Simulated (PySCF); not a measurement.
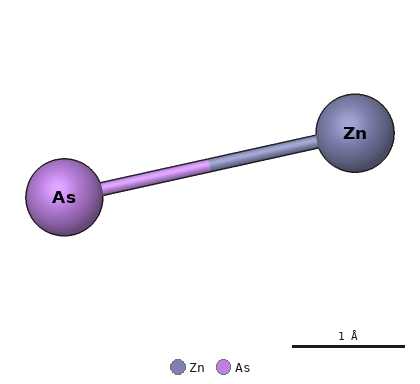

A diatomic species, drawn at its SCS-MP2/3-21G (UHF) bond length. The species is neutral and a spin quartet. Singly occupied orbitals: π↑↑ σ↑. Program: PySCF 2.14.0; non-relativistic.

Give the equilibrium distance, the harmonic wavenumber and the dissociation energy to ground-configuration atoms with CCSD(T)/3-21G (UHF); HSE06/3-21G (UKS); PBE0/3-21G (UKS); SCS-MP2/3-21G (UHF); r2SCAN/3-21G (UKS).

The species is ZnAs.

```json
{"level": "CCSD(T)/3-21G (UHF)", "r_e (Å)": "2.703", "ω_e (cm⁻¹)": "139", "D_e (eV)": "0.22"}
{"level": "HSE06/3-21G (UKS)", "r_e (Å)": "2.508", "ω_e (cm⁻¹)": "193", "D_e (eV)": "1.00"}
{"level": "PBE0/3-21G (UKS)", "r_e (Å)": "2.515", "ω_e (cm⁻¹)": "192", "D_e (eV)": "0.96"}
{"level": "SCS-MP2/3-21G (UHF)", "r_e (Å)": "2.661", "ω_e (cm⁻¹)": "150", "D_e (eV)": "0.16"}
{"level": "r2SCAN/3-21G (UKS)", "r_e (Å)": "2.464", "ω_e (cm⁻¹)": "207", "D_e (eV)": "1.25"}
```
